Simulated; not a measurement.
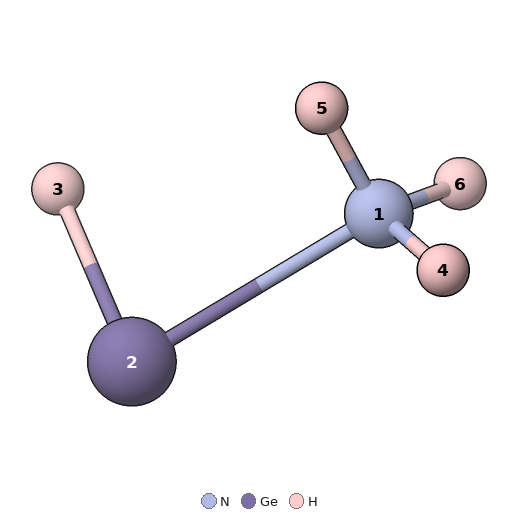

Atoms carry their numbers in the input. The species has charge −1 and is a spin singlet. The computed structure is the end point of a PBE0-D4/def2-TZVPD optimisation. No frequency run is at hand to confirm it as a minimum.

How are the neighbours of atom 2 arranged?

Answer. Ge2 has 2 neighbours (N1 at 2.26, H3 at 1.63 Å); the arrangement is bent.

Time and hardware: the PBE0-D4/def2-TZVPD run behind this (6 atoms in its input) took 13 s of wall time on 2 threads of Intel Xeon Platinum 8488C. The host was shared, so the time is rough. The program was a development build.
